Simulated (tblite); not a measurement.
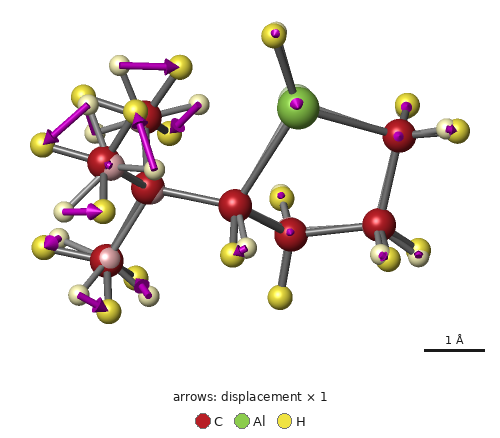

This is a relaxation of C₈H₁₇Al. The starting structure is drawn faded, the final one solid; purple arrows show the displacements, at their true length. The two geometries are superimposed by the best rigid fit.

The picture is a ball-and-stick view, seen at a tilt.

Level of theory: GFN2-xTB geometry optimisation, gas phase (tblite 0.8.0). 

Q: What happened in the run?

A: The atom that moves furthest after the best rigid fit is an H atom (1.10 Å). Largest moves by element: H 1.10 Å, Al 0.27 Å, C 0.15 Å. Near-neighbour distances that change, for instance: C–C 1.490 → 1.532 Å, C–H 1.132 → 1.095 Å, C–H 1.117 → 1.087 Å, Al–H 1.573 → 1.544 Å. Bond angles that change, for instance: Al–C–H 108.9° → 120.4°, H–C–H 115.9° → 105.5°, C–C–H 115.6° → 106.6°. Among other motions, torsion angles change about C–C by about 55°, C–C by about 55°, C–C by about 35°. Over 139 geometry steps the energy falls by 1.127 eV. Cost: 1.6 s on 1 thread of Arm Neoverse V1, on a shared host.
